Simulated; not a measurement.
Ligand exchange: C2H7BO2 + AlHBr2 → B(CH3)(OH)2 + Al(CH3)Br2

Gas-phase species: C2H7BO2 (ethylboronic acid) `CCB(O)O`, singlet; AlHBr2 `[Br][AlH][Br]`, singlet; B(CH3)(OH)2, singlet; Al(CH3)Br2, singlet. The partners trade CH3 for H: C–CH3 and Al–H bonds give way to C–H and Al–CH3.

Shapes, held fixed at every level: PBE0-D4/def2-TZVP. Flexible molecules stand in one conformer, not always the lowest. Programs: an electronic-structure code. Electronic energies: no zero-point or thermal term.

```tsv
level	kind	ΔE (kJ/mol)	less CCSD(T)/def2-TZVPP	core time (sum over the molecules)
SPW92/def2-TZVPP	LDA	-45.8	+2.5	22 s
r2SCAN-D4/def2-TZVPP	meta-GGA	-53.8	-5.5	58 s
BHLYP-D4/def2-TZVPP	global hybrid	-49.4	-1.1	46 s
wB97X-V/def2-TZVPP	range-separated hybrid	-46.4	+1.9	1.7 min
B2PLYP/def2-TZVPP	double hybrid	-51.8	-3.5	73 s
CCSD/def2-SVP	coupled cluster or CI	-33.9	+14.4	–
CCSD(T)/def2-TZVPP	coupled cluster or CI	-48.3	0.0	–
```

The highest level, CCSD(T)/def2-TZVPP, gives ΔE = -48.3 kJ/mol; the levels span -53.8 to -33.9. The column of differences is taken from that level and isn't an error. No measured value is set beside it here. Relativity is left out for Br. Outer-core shells of Br are correlated, in sets that cover them unevenly. Core time is wall time times threads, on shared x86 and Arm servers, and rough.

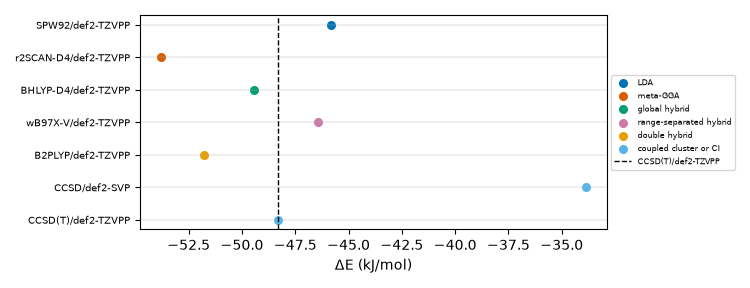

The values of the table, level by level.

Cost: 31 timed runs behind this (inputs of 4 to 12 atoms) took 0.75 s to 4.5 min of wall time each (median 5.5 s), on 2 to 4 threads of Intel Xeon at 2.5 GHz (where recorded), plus one NVIDIA H100 GPU for one of the runs. Some hosts and some GPUs were shared with other jobs. The program was a development build.
